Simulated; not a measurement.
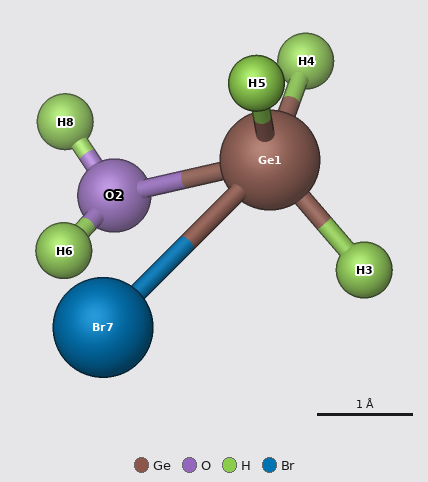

Figure 1. The starting structure (ball-and-stick view, seen at a tilt; atoms are numbered from 1 in the order of the input). Sticks mark near contacts. Bond lengths as drawn: Br–Ge 2.80 Å, Ge–H 1.53 to 1.56 Å, Ge–O 2.07 Å and H–O 0.97 to 1.02 Å.

## Run report: GeH₅BrO, molecular dynamics (part 1 of 5)

System: GeH₅BrO.
Method: RKS B3LYP-D4/def2-SVP.

It belongs to a series of runs on one base structure; here: dynamics from the highest image of the converged band. Figures and captions count atoms from 1; the log counts them from 0 in places.

## Input
```yaml
crystal:
  periodic: [false, false, false]
  atoms:
    - { symbol: Ge, position_ang: [-0.425107, -0.055731, -0.768084] }
    - { symbol: O, position_ang: [0.037091, -0.406527, 1.215479] }
    - { symbol: H, position_ang: [0.134062, -1.177617, -1.641185] }
    - { symbol: H, position_ang: [-1.871527, -0.461138, -0.341303] }
    - { symbol: H, position_ang: [-0.54527, 1.373875, -1.308801] }
    - { symbol: H, position_ang: [0.97587, -0.017774, 1.223669] }
    - { symbol: Br, position_ang: [2.220763, 0.707662, -0.252027] }
    - { symbol: H, position_ang: [-0.525982, 0.037151, 1.872352] }
basis:
  gaussian: { orbitals: def2-SVP }
hamiltonian:
  xc: b3lyp
  dispersion: d4
md:
  timestep: 0.5
  n_steps: 154
  ensemble: nve
  temperature: 300.0
  initial_velocities: maxwell_boltzmann
  seed: 4002
```

Launch command:
```bash
dft run input.yaml --threads 2 --pin off --max-ram 3072MiB --backend cpu --events-out ev --progress --plain --runs-dir out
```

## Log
```
Engine: dft, x86_64-unknown-linux-gnu
Functional definition: B3LYP
  parameter a0 = 0.2
  parameter ax = 0.72
  parameter ac = 0.81
  exchange = (1 - a0 - ax)*slater_x + ax*b88_x + a0*exact_x
  correlation = (1 - ac)*vwn_rpa_c + ac*lyp_c
1084 factors; integrals over basis functions are off by at most 3.1e-4 eV
mean field evaluation 1: about -128674.6288 eV, gradient 4.4e1 eV
mean field evaluation 2: about -128669.8095 eV, gradient 6.9e1 eV
mean field evaluation 4: about -128677.8513 eV, gradient 3.4e0 eV
mean field evaluation 8: about -128677.8788 eV, gradient 1.3e-1 eV
mean field evaluation 16: about -128677.8788 eV, gradient 1.1e-5 eV
mean field -128677.87879256 eV, -4728.8248246276 hartree, gradient 1.1e-5 eV, S^2 0.000000; 0 other end points of the search recorded, 0 dependent functions left out
the calculation of the forces begins
reference -128677.87903725 eV, -4728.8248336199 hartree; 40, 40 occupied and 63, 63 virtual orbitals, 1084 factors
md step     0: t =     0.00 fs  T =   300.0 K  F+E_penalty+E_count = -128678.12090226 eV  E_kin = 0.232668 eV  conserved = -128677.88823427 eV  (26 SCF iters)
these checks for a lower state are left out or cut short: starts, cluster_reference, orbital_swaps, neighbouring_geometries, increment
1084 factors; integrals over basis functions are off by at most 3.0e-4 eV
mean field -128677.87044146 eV, -4728.8245177303 hartree, gradient 3.7e-5 eV, S^2 0.000000; 0 other end points of the search recorded, 0 dependent functions left out
the calculation of the forces begins
reference -128677.87068577 eV, -4728.8245267087 hartree; 40, 40 occupied and 63, 63 virtual orbitals, 1084 factors
md step     1: t =     0.50 fs  T =   289.7 K  F+E_penalty+E_count = -128678.11275160 eV  E_kin = 0.224682 eV  conserved = -128677.88806920 eV  (25 SCF iters)
[... from here on the SCF iterations and repeated set-up lines of each step are left out, up to the last step ...]
md step     2: t =     1.00 fs  T =   262.3 K  F+E_penalty+E_count = -128678.09103608 eV  E_kin = 0.203421 eV  conserved = -128677.88761513 eV  (25 SCF iters)
md step     3: t =     1.50 fs  T =   226.6 K  F+E_penalty+E_count = -128678.06280377 eV  E_kin = 0.175737 eV  conserved = -128677.88706692 eV  (25 SCF iters)
md step     4: t =     2.00 fs  T =   193.2 K  F+E_penalty+E_count = -128678.03652581 eV  E_kin = 0.149850 eV  conserved = -128677.88667584 eV  (26 SCF iters)
md step     5: t =     2.50 fs  T =   169.8 K  F+E_penalty+E_count = -128678.01830874 eV  E_kin = 0.131724 eV  conserved = -128677.88658483 eV  (26 SCF iters)
md step     6: t =     3.00 fs  T =   158.6 K  F+E_penalty+E_count = -128678.00972529 eV  E_kin = 0.122984 eV  conserved = -128677.88674125 eV  (26 SCF iters)
md step     7: t =     3.50 fs  T =   156.7 K  F+E_penalty+E_count = -128678.00852404 eV  E_kin = 0.121550 eV  conserved = -128677.88697441 eV  (26 SCF iters)
md step     8: t =     4.00 fs  T =   159.9 K  F+E_penalty+E_count = -128678.01112503 eV  E_kin = 0.123978 eV  conserved = -128677.88714671 eV  (26 SCF iters)
md step     9: t =     4.50 fs  T =   164.4 K  F+E_penalty+E_count = -128678.01474807 eV  E_kin = 0.127524 eV  conserved = -128677.88722364 eV  (26 SCF iters)
md step    10: t =     5.00 fs  T =   168.7 K  F+E_penalty+E_count = -128678.01805983 eV  E_kin = 0.130817 eV  conserved = -128677.88724305 eV  (25 SCF iters)
md step    11: t =     5.50 fs  T =   172.1 K  F+E_penalty+E_count = -128678.02070172 eV  E_kin = 0.133452 eV  conserved = -128677.88724969 eV  (26 SCF iters)
md step    12: t =     6.00 fs  T =   174.5 K  F+E_penalty+E_count = -128678.02261513 eV  E_kin = 0.135354 eV  conserved = -128677.88726117 eV  (26 SCF iters)
md step    13: t =     6.50 fs  T =   175.9 K  F+E_penalty+E_count = -128678.02372407 eV  E_kin = 0.136455 eV  conserved = -128677.88726901 eV  (26 SCF iters)
md step    14: t =     7.00 fs  T =   176.3 K  F+E_penalty+E_count = -128678.02398683 eV  E_kin = 0.136722 eV  conserved = -128677.88726475 eV  (26 SCF iters)
md step    15: t =     7.50 fs  T =   175.6 K  F+E_penalty+E_count = -128678.02347283 eV  E_kin = 0.136211 eV  conserved = -128677.88726178 eV  (26 SCF iters)
md step    16: t =     8.00 fs  T =   173.9 K  F+E_penalty+E_count = -128678.02216011 eV  E_kin = 0.134869 eV  conserved = -128677.88729125 eV  (26 SCF iters)
md step    17: t =     8.50 fs  T =   170.4 K  F+E_penalty+E_count = -128678.01954042 eV  E_kin = 0.132180 eV  conserved = -128677.88736063 eV  (26 SCF iters)
md step    18: t =     9.00 fs  T =   164.0 K  F+E_penalty+E_count = -128678.01460555 eV  E_kin = 0.127192 eV  conserved = -128677.88741365 eV  (26 SCF iters)
md step    19: t =     9.50 fs  T =   153.9 K  F+E_penalty+E_count = -128678.00672702 eV  E_kin = 0.119372 eV  conserved = -128677.88735458 eV  (25 SCF iters)
md step    20: t =    10.00 fs  T =   141.7 K  F+E_penalty+E_count = -128677.99701041 eV  E_kin = 0.109864 eV  conserved = -128677.88714682 eV  (27 SCF iters)
md step    21: t =    10.50 fs  T =   131.3 K  F+E_penalty+E_count = -128677.98869260 eV  E_kin = 0.101797 eV  conserved = -128677.88689566 eV  (25 SCF iters)
md step    22: t =    11.00 fs  T =   127.3 K  F+E_penalty+E_count = -128677.98551274 eV  E_kin = 0.098726 eV  conserved = -128677.88678675 eV  (25 SCF iters)
md step    23: t =    11.50 fs  T =   131.6 K  F+E_penalty+E_count = -128677.98900467 eV  E_kin = 0.102094 eV  conserved = -128677.88691090 eV  (26 SCF iters)
md step    24: t =    12.00 fs  T =   141.8 K  F+E_penalty+E_count = -128677.99717093 eV  E_kin = 0.109994 eV  conserved = -128677.88717681 eV  (26 SCF iters)
md step    25: t =    12.50 fs  T =   152.7 K  F+E_penalty+E_count = -128678.00583596 eV  E_kin = 0.118440 eV  conserved = -128677.88739629 eV  (26 SCF iters)
md step    26: t =    13.00 fs  T =   159.9 K  F+E_penalty+E_count = -128678.01143460 eV  E_kin = 0.123986 eV  conserved = -128677.88744818 eV  (26 SCF iters)
md step    27: t =    13.50 fs  T =   161.9 K  F+E_penalty+E_count = -128678.01293578 eV  E_kin = 0.125600 eV  conserved = -128677.88733535 eV  (26 SCF iters)
md step    28: t =    14.00 fs  T =   160.8 K  F+E_penalty+E_count = -128678.01189189 eV  E_kin = 0.124745 eV  conserved = -128677.88714664 eV  (26 SCF iters)
md step    29: t =    14.50 fs  T =   160.1 K  F+E_penalty+E_count = -128678.01113712 eV  E_kin = 0.124153 eV  conserved = -128677.88698384 eV  (26 SCF iters)
md step    30: t =    15.00 fs  T =   162.8 K  F+E_penalty+E_count = -128678.01319696 eV  E_kin = 0.126277 eV  conserved = -128677.88692022 eV  (26 SCF iters)
md step    31: t =    15.50 fs  T =   170.4 K  F+E_penalty+E_count = -128678.01910934 eV  E_kin = 0.132123 eV  conserved = -128677.88698639 eV  (26 SCF iters)
md step    32: t =    16.00 fs  T =   181.5 K  F+E_penalty+E_count = -128678.02790405 eV  E_kin = 0.140731 eV  conserved = -128677.88717326 eV  (26 SCF iters)
md step    33: t =    16.50 fs  T =   192.5 K  F+E_penalty+E_count = -128678.03674550 eV  E_kin = 0.149313 eV  conserved = -128677.88743298 eV  (26 SCF iters)
md step    34: t =    17.00 fs  T =   198.6 K  F+E_penalty+E_count = -128678.04172989 eV  E_kin = 0.154054 eV  conserved = -128677.88767554 eV  (26 SCF iters)
md step    35: t =    17.50 fs  T =   195.4 K  F+E_penalty+E_count = -128678.03934130 eV  E_kin = 0.151563 eV  conserved = -128677.88777809 eV  (26 SCF iters)
md step    36: t =    18.00 fs  T =   181.5 K  F+E_penalty+E_count = -128678.02837879 eV  E_kin = 0.140755 eV  conserved = -128677.88762395 eV  (26 SCF iters)
md step    37: t =    18.50 fs  T =   160.5 K  F+E_penalty+E_count = -128678.01167067 eV  E_kin = 0.124484 eV  conserved = -128677.88718713 eV  (26 SCF iters)
md step    38: t =    19.00 fs  T =   141.4 K  F+E_penalty+E_count = -128677.99628333 eV  E_kin = 0.109662 eV  conserved = -128677.88662086 eV  (26 SCF iters)
md step    39: t =    19.50 fs  T =   135.1 K  F+E_penalty+E_count = -128677.99103161 eV  E_kin = 0.104796 eV  conserved = -128677.88623593 eV  (26 SCF iters)
md step    40: t =    20.00 fs  T =   148.9 K  F+E_penalty+E_count = -128678.00176541 eV  E_kin = 0.115457 eV  conserved = -128677.88630824 eV  (26 SCF iters)
md step    41: t =    20.50 fs  T =   181.1 K  F+E_penalty+E_count = -128678.02731724 eV  E_kin = 0.140470 eV  conserved = -128677.88684682 eV  (27 SCF iters)
md step    42: t =    21.00 fs  T =   221.6 K  F+E_penalty+E_count = -128678.05940543 eV  E_kin = 0.171836 eV  conserved = -128677.88756957 eV  (26 SCF iters)
md step    43: t =    21.50 fs  T =   256.2 K  F+E_penalty+E_count = -128678.08682639 eV  E_kin = 0.198707 eV  conserved = -128677.88811907 eV  (25 SCF iters)
md step    44: t =    22.00 fs  T =   274.1 K  F+E_penalty+E_count = -128678.10085411 eV  E_kin = 0.212562 eV  conserved = -128677.88829200 eV  (24 SCF iters)
md step    45: t =    22.50 fs  T =   271.2 K  F+E_penalty+E_count = -128678.09846138 eV  E_kin = 0.210362 eV  conserved = -128677.88809923 eV  (25 SCF iters)
md step    46: t =    23.00 fs  T =   251.0 K  F+E_penalty+E_count = -128678.08233294 eV  E_kin = 0.194649 eV  conserved = -128677.88768385 eV  (25 SCF iters)
md step    47: t =    23.50 fs  T =   221.2 K  F+E_penalty+E_count = -128678.05876256 eV  E_kin = 0.171545 eV  conserved = -128677.88721727 eV  (26 SCF iters)
md step    48: t =    24.00 fs  T =   191.0 K  F+E_penalty+E_count = -128678.03499345 eV  E_kin = 0.148158 eV  conserved = -128677.88683585 eV  (26 SCF iters)
md step    49: t =    24.50 fs  T =   168.1 K  F+E_penalty+E_count = -128678.01700517 eV  E_kin = 0.130379 eV  conserved = -128677.88662570 eV  (26 SCF iters)
md step    50: t =    25.00 fs  T =   156.6 K  F+E_penalty+E_count = -128678.00809170 eV  E_kin = 0.121469 eV  conserved = -128677.88662319 eV  (26 SCF iters)
md step    51: t =    25.50 fs  T =   156.6 K  F+E_penalty+E_count = -128678.00827537 eV  E_kin = 0.121460 eV  conserved = -128677.88681495 eV  (26 SCF iters)
md step    52: t =    26.00 fs  T =   164.3 K  F+E_penalty+E_count = -128678.01456791 eV  E_kin = 0.127440 eV  conserved = -128677.88712827 eV  (25 SCF iters)
md step    53: t =    26.50 fs  T =   173.7 K  F+E_penalty+E_count = -128678.02215482 eV  E_kin = 0.134717 eV  conserved = -128677.88743750 eV  (26 SCF iters)
md step    54: t =    27.00 fs  T =   179.0 K  F+E_penalty+E_count = -128678.02642118 eV  E_kin = 0.138832 eV  conserved = -128677.88758932 eV  (26 SCF iters)
md step    55: t =    27.50 fs  T =   177.7 K  F+E_penalty+E_count = -128678.02530910 eV  E_kin = 0.137830 eV  conserved = -128677.88747911 eV  (26 SCF iters)
md step    56: t =    28.00 fs  T =   172.4 K  F+E_penalty+E_count = -128678.02081565 eV  E_kin = 0.133672 eV  conserved = -128677.88714360 eV  (26 SCF iters)
md step    57: t =    28.50 fs  T =   169.6 K  F+E_penalty+E_count = -128678.01830206 eV  E_kin = 0.131522 eV  conserved = -128677.88678046 eV  (26 SCF iters)
md step    58: t =    29.00 fs  T =   176.4 K  F+E_penalty+E_count = -128678.02344754 eV  E_kin = 0.136821 eV  conserved = -128677.88662618 eV  (26 SCF iters)
md step    59: t =    29.50 fs  T =   195.8 K  F+E_penalty+E_count = -128678.03866903 eV  E_kin = 0.151879 eV  conserved = -128677.88678990 eV  (26 SCF iters)
md step    60: t =    30.00 fs  T =   224.7 K  F+E_penalty+E_count = -128678.06148018 eV  E_kin = 0.174292 eV  conserved = -128677.88718779 eV  (26 SCF iters)
md step    61: t =    30.50 fs  T =   255.4 K  F+E_penalty+E_count = -128678.08570214 eV  E_kin = 0.198071 eV  conserved = -128677.88763146 eV  (26 SCF iters)
md step    62: t =    31.00 fs  T =   279.0 K  F+E_penalty+E_count = -128678.10434828 eV  E_kin = 0.216409 eV  conserved = -128677.88793937 eV  (27 SCF iters)
md step    63: t =    31.50 fs  T =   289.4 K  F+E_penalty+E_count = -128678.11247410 eV  E_kin = 0.224467 eV  conserved = -128677.88800723 eV  (26 SCF iters)
md step    64: t =    32.00 fs  T =   285.0 K  F+E_penalty+E_count = -128678.10884963 eV  E_kin = 0.221017 eV  conserved = -128677.88783217 eV  (26 SCF iters)
md step    65: t =    32.50 fs  T =   268.9 K  F+E_penalty+E_count = -128678.09604566 eV  E_kin = 0.208548 eV  conserved = -128677.88749726 eV  (26 SCF iters)
md step    66: t =    33.00 fs  T =   247.6 K  F+E_penalty+E_count = -128678.07916371 eV  E_kin = 0.192035 eV  conserved = -128677.88712891 eV  (26 SCF iters)
md step    67: t =    33.50 fs  T =   228.3 K  F+E_penalty+E_count = -128678.06387657 eV  E_kin = 0.177029 eV  conserved = -128677.88684734 eV  (26 SCF iters)
md step    68: t =    34.00 fs  T =   216.4 K  F+E_penalty+E_count = -128678.05453951 eV  E_kin = 0.167807 eV  conserved = -128677.88673233 eV  (26 SCF iters)
md step    69: t =    34.50 fs  T =   214.2 K  F+E_penalty+E_count = -128678.05294200 eV  E_kin = 0.166140 eV  conserved = -128677.88680226 eV  (26 SCF iters)
md step    70: t =    35.00 fs  T =   220.5 K  F+E_penalty+E_count = -128678.05804299 eV  E_kin = 0.171038 eV  conserved = -128677.88700524 eV  (26 SCF iters)
md step    71: t =    35.50 fs  T =   231.5 K  F+E_penalty+E_count = -128678.06680655 eV  E_kin = 0.179574 eV  conserved = -128677.88723241 eV  (26 SCF iters)
md step    72: t =    36.00 fs  T =   243.1 K  F+E_penalty+E_count = -128678.07588468 eV  E_kin = 0.188516 eV  conserved = -128677.88736841 eV  (26 SCF iters)
md step    73: t =    36.50 fs  T =   252.7 K  F+E_penalty+E_count = -128678.08332828 eV  E_kin = 0.195954 eV  conserved = -128677.88737414 eV  (26 SCF iters)
md step    74: t =    37.00 fs  T =   260.2 K  F+E_penalty+E_count = -128678.08911552 eV  E_kin = 0.201782 eV  conserved = -128677.88733321 eV  (26 SCF iters)
md step    75: t =    37.50 fs  T =   266.3 K  F+E_penalty+E_count = -128678.09389745 eV  E_kin = 0.206519 eV  conserved = -128677.88737887 eV  (26 SCF iters)
md step    76: t =    38.00 fs  T =   270.2 K  F+E_penalty+E_count = -128678.09710407 eV  E_kin = 0.209575 eV  conserved = -128677.88752938 eV  (26 SCF iters)
md step    77: t =    38.50 fs  T =   269.6 K  F+E_penalty+E_count = -128678.09671936 eV  E_kin = 0.209088 eV  conserved = -128677.88763102 eV  (25 SCF iters)
md step    78: t =    39.00 fs  T =   262.9 K  F+E_penalty+E_count = -128678.09145320 eV  E_kin = 0.203930 eV  conserved = -128677.88752281 eV  (26 SCF iters)
md step    79: t =    39.50 fs  T =   252.4 K  F+E_penalty+E_count = -128678.08297183 eV  E_kin = 0.195729 eV  conserved = -128677.88724297 eV  (26 SCF iters)
md step    80: t =    40.00 fs  T =   242.9 K  F+E_penalty+E_count = -128678.07534868 eV  E_kin = 0.188346 eV  conserved = -128677.88700220 eV  (26 SCF iters)
md step    81: t =    40.50 fs  T =   238.7 K  F+E_penalty+E_count = -128678.07207315 eV  E_kin = 0.185112 eV  conserved = -128677.88696097 eV  (26 SCF iters)
md step    82: t =    41.00 fs  T =   240.7 K  F+E_penalty+E_count = -128678.07373157 eV  E_kin = 0.186647 eV  conserved = -128677.88708421 eV  (26 SCF iters)
md step    83: t =    41.50 fs  T =   246.5 K  F+E_penalty+E_count = -128678.07843104 eV  E_kin = 0.191207 eV  conserved = -128677.88722385 eV  (27 SCF iters)
md step    84: t =    42.00 fs  T =   253.5 K  F+E_penalty+E_count = -128678.08391587 eV  E_kin = 0.196640 eV  conserved = -128677.88727597 eV  (26 SCF iters)
md step    85: t =    42.50 fs  T =   260.3 K  F+E_penalty+E_count = -128678.08913257 eV  E_kin = 0.201886 eV  conserved = -128677.88724626 eV  (26 SCF iters)
md step    86: t =    43.00 fs  T =   267.0 K  F+E_penalty+E_count = -128678.09428331 eV  E_kin = 0.207090 eV  conserved = -128677.88719319 eV  (25 SCF iters)
md step    87: t =    43.50 fs  T =   274.5 K  F+E_penalty+E_count = -128678.10004407 eV  E_kin = 0.212886 eV  conserved = -128677.88715796 eV  (25 SCF iters)
md step    88: t =    44.00 fs  T =   283.5 K  F+E_penalty+E_count = -128678.10697931 eV  E_kin = 0.219847 eV  conserved = -128677.88713250 eV  (26 SCF iters)
md step    89: t =    44.50 fs  T =   294.7 K  F+E_penalty+E_count = -128678.11562046 eV  E_kin = 0.228537 eV  conserved = -128677.88708330 eV  (26 SCF iters)
md step    90: t =    45.00 fs  T =   309.3 K  F+E_penalty+E_count = -128678.12686708 eV  E_kin = 0.239854 eV  conserved = -128677.88701307 eV  (26 SCF iters)
md step    91: t =    45.50 fs  T =   328.6 K  F+E_penalty+E_count = -128678.14186457 eV  E_kin = 0.254867 eV  conserved = -128677.88699727 eV  (26 SCF iters)
md step    92: t =    46.00 fs  T =   352.9 K  F+E_penalty+E_count = -128678.16081261 eV  E_kin = 0.273659 eV  conserved = -128677.88715332 eV  (25 SCF iters, 3 dispersion substeps)
md step    93: t =    46.50 fs  T =   378.8 K  F+E_penalty+E_count = -128678.18127405 eV  E_kin = 0.293755 eV  conserved = -128677.88751952 eV  (25 SCF iters, 3 dispersion substeps)
md step    94: t =    47.00 fs  T =   399.5 K  F+E_penalty+E_count = -128678.19776003 eV  E_kin = 0.309813 eV  conserved = -128677.88794721 eV  (25 SCF iters, 3 dispersion substeps)
md step    95: t =    47.50 fs  T =   407.3 K  F+E_penalty+E_count = -128678.20405493 eV  E_kin = 0.315906 eV  conserved = -128677.88814845 eV  (25 SCF iters, 3 dispersion substeps)
md step    96: t =    48.00 fs  T =   399.2 K  F+E_penalty+E_count = -128678.19749422 eV  E_kin = 0.309589 eV  conserved = -128677.88790545 eV  (25 SCF iters, 3 dispersion substeps)
md step    97: t =    48.50 fs  T =   380.1 K  F+E_penalty+E_count = -128678.18207172 eV  E_kin = 0.294784 eV  conserved = -128677.88728744 eV  (26 SCF iters, 3 dispersion substeps)
md step    98: t =    49.00 fs  T =   361.8 K  F+E_penalty+E_count = -128678.16727721 eV  E_kin = 0.280622 eV  conserved = -128677.88665553 eV  (26 SCF iters, 3 dispersion substeps)
md step    99: t =    49.50 fs  T =   356.3 K  F+E_penalty+E_count = -128678.16271725 eV  E_kin = 0.276328 eV  conserved = -128677.88638967 eV  (26 SCF iters, 3 dispersion substeps)
md step   100: t =    50.00 fs  T =   368.7 K  F+E_penalty+E_count = -128678.17249568 eV  E_kin = 0.285916 eV  conserved = -128677.88657965 eV  (26 SCF iters, 3 dispersion substeps)
md step   101: t =    50.50 fs  T =   395.6 K  F+E_penalty+E_count = -128678.19378082 eV  E_kin = 0.306776 eV  conserved = -128677.88700504 eV  (26 SCF iters, 3 dispersion substeps)
md step   102: t =    51.00 fs  T =   428.8 K  F+E_penalty+E_count = -128678.21993752 eV  E_kin = 0.332552 eV  conserved = -128677.88738534 eV  (26 SCF iters, 3 dispersion substeps)
```

The B3LYP-D4/def2-SVP dynamics run behind this (8 atoms in its input) took 7.6 min on 2 threads of AMD EPYC 7R13 (Zen 3), with a peak memory of 0.27 GiB. The host was shared, and the program was a development build.
